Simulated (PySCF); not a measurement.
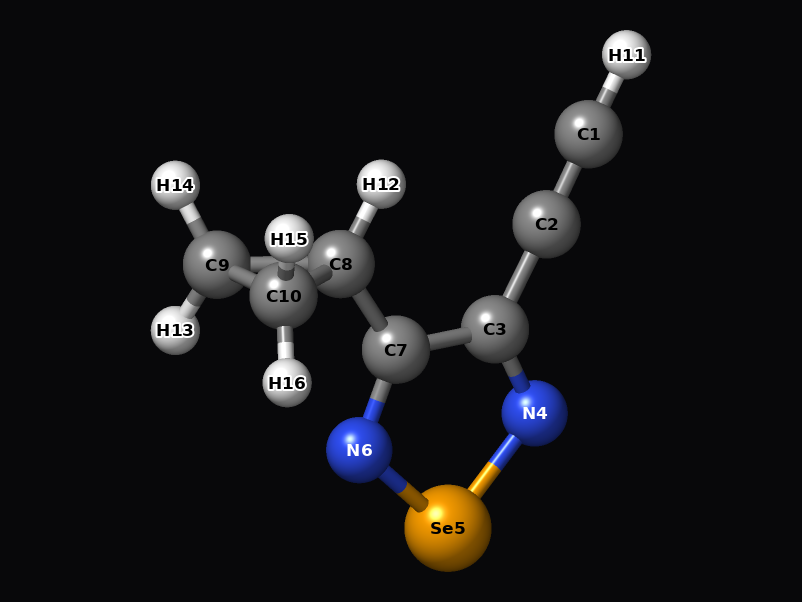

Every bond is drawn as one stick. Computed geometry: PBE0-D3(BJ)/def2-SVP optimisation. No frequency run is at hand to confirm it as a minimum. Level of theory: PBE0/pcSseg-1 in acetonitrile (IEF-PCM) (PySCF 2.14.0).

List the Mayer bond orders of C1–C2, C2–C3, C3–N4, C3–C7, N4–Se5, Se5–N6, N6–C7, C7–C8, C8–C9, C8–C10, C9–C10 (bonds between heavy atoms, one of each equivalent set). Atoms whose distances differ by more than 0.02 Å in this geometry are listed apart.

```tsv
bond	Mayer order	length (Å)
C1–C2	2.28	1.213
C2–C3	0.90	1.427
C3–N4	1.54	1.312
C3–C7	1.10	1.464
N4–Se5	1.18	1.786
Se5–N6	1.16	1.795
N6–C7	1.55	1.305
C7–C8	0.99	1.476
C8–C9	0.93	1.510
C8–C10	0.93	1.509
C9–C10	0.98	1.487
```

Cost: the PBE0/pcSseg-1 NMR shielding run behind this (16 atoms in its input) took 63 s of wall time on one thread of Arm Neoverse V1, with a peak memory of 1.2 GiB. The host was shared, so the time is rough.
